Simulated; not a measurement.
# Transmission over the surface Brillouin zone: Σ3(111) grain boundary in fcc Cu

Electrons pass Σ3(111) grain boundary in fcc Cu along the stacking direction (PBE). Each point is one wave vector in the plane, which is kept on the way through; one spin is counted, at the Fermi level. The mesh has 28 × 28 points.

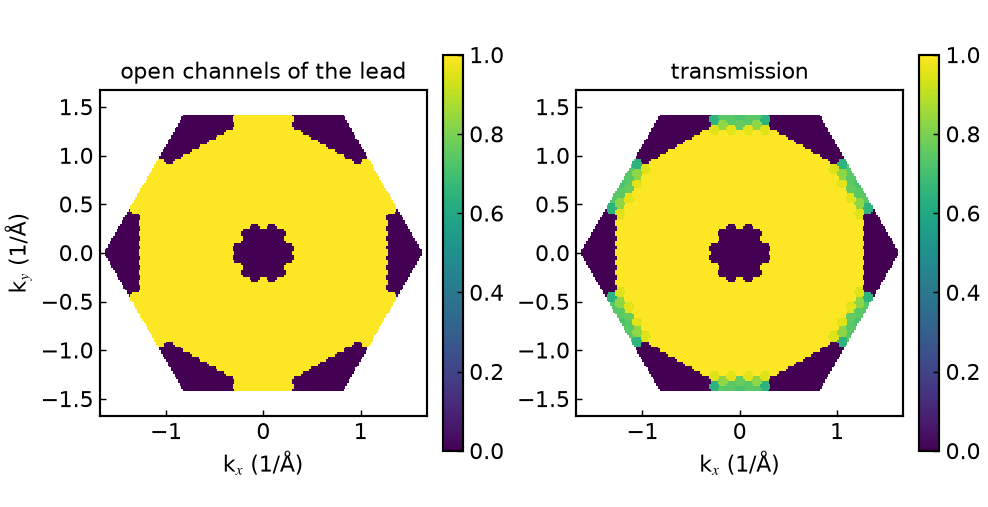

Averaged over the zone the lead offers 0.78 channels a cell and 0.77 passes, 98 %. Over 22 % of the zone the lead has no channel at this energy, so nothing can pass there.

Values given without a source come from calculations.

Cost of the run (SCF and transmission, PBE, Cu, 22 atoms, k-mesh 11×11×1, cutoff 420 eV): 2.4 min of wall time on 4 threads of Arm Neoverse V1, shared host.
